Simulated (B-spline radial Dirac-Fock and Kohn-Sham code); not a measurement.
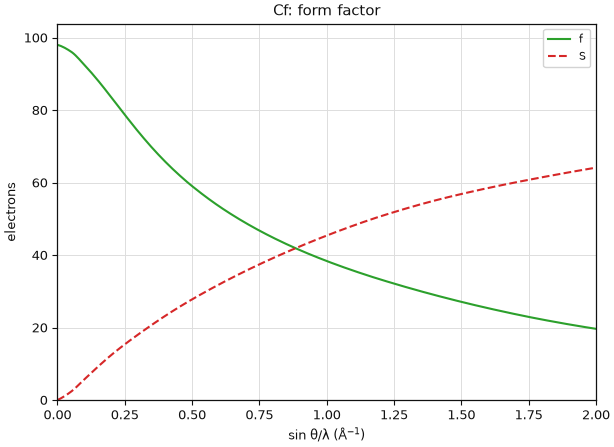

The X-ray form factor f and the incoherent scattering function S against sin θ/λ. Species: neutral californium in the configuration [Rn] 5f10 7s1 7p1, which is not the ground configuration. Method: the spherical Dirac–Fock density (average of configuration), S by Waller and Hartree (computed with a radial B-spline solver).

> Where do f and S cross?

Between sin θ/λ = 0.80 Å⁻¹ and sin θ/λ = 0.90 Å⁻¹.
